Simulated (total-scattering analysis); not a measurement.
# Neighbours and bond angles in amorphous V₃₈Fe₆₂

600 atoms of amorphous V₃₈Fe₆₂ at 300 K were simulated by classical molecular dynamics, Finnis-Sinclair V-Fe potential (Mendelev, file VFe_mm.eam.fs of the LAMMPS distribution). The density is 7.28 g/cm³. All curves are averages over 8.0 ps. How it was made: 600 atoms placed at random at 6.39 g/cm³, melted at 2950 K for 8 ps, cooled at 100 K/ps. So fast a quench leaves no time for crystals.

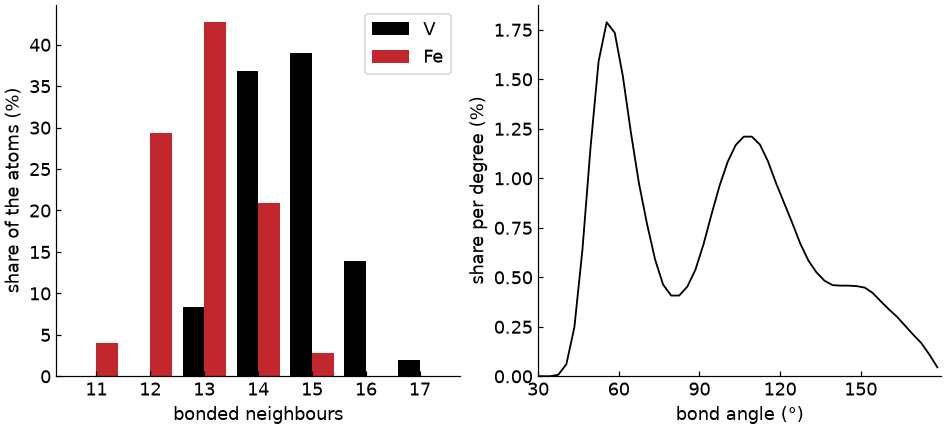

Two atoms count as bonded up to 3.58 Å for V–V, 3.46 Å for V–Fe and 3.36 Å for Fe–Fe, each the first minimum of its pair function. V atoms have 14 or 15 neighbours about equally often (37 and 39 %; 14.64 on average). 43 % of the Fe atoms have 13 neighbours (12.88 on average). The angles between two bonds at an atom cluster around 56° and 108°. An angle near 60° belongs to three atoms that are all neighbours of one another, as in dense packings.

Measured cost: 27 s on 1 thread of AMD EPYC 9R14 (Zen 4), shared host (LAMMPS, dynamics of 31356 steps in all, V19Fe31, 600 atoms).
